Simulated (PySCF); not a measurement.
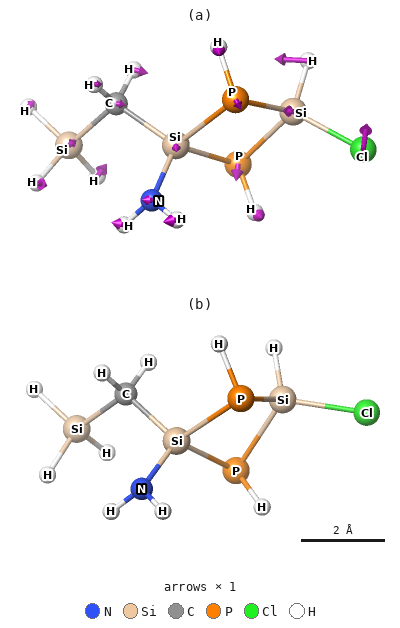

The structure of CH10ClNP2Si3 before (top) and after (bottom) a relaxation, at one scale. The purple arrows give the displacements, at their true length.

Style: ball-and-stick. Shown at a tilt.

The start comes from GFN2-xTB. Its atoms were then displaced at random by about 0.01 Å.

The calculation used PBE0-D3(BJ)/def2-SVP geometry optimisation, gas phase (PySCF). 

Summarise the run.

The Cl atom moves most after the best rigid fit: 0.96 Å. By element the largest moves are Cl 0.96 Å, H 0.89 Å, P 0.45 Å, Si 0.35 Å, N 0.28 Å, C 0.24 Å. Some distances before and after: H–P 1.364 → 1.435 Å, Cl–Si 2.030 → 2.073 Å, H–Si 1.450 → 1.493 Å, H–N 0.976 → 1.014 Å. Among the angles between lasting bonds that change: N–Si–P 104.7° → 109.5°, Si–P–H 93.7° → 89.2°, Si–P–H 95.0° → 99.1°. Among other motions, torsion angles change about P–Si by about 20°, P–Si by about 20°. The energy falls by 26.2 kJ/mol in 15 geometry steps.

The PBE0-D3(BJ)/def2-SVP geometry optimisation behind this (18 atoms in its input) took 10 min of wall time on one thread of Arm Neoverse N1, with a peak memory of 0.95 GiB. The host was shared with other jobs.
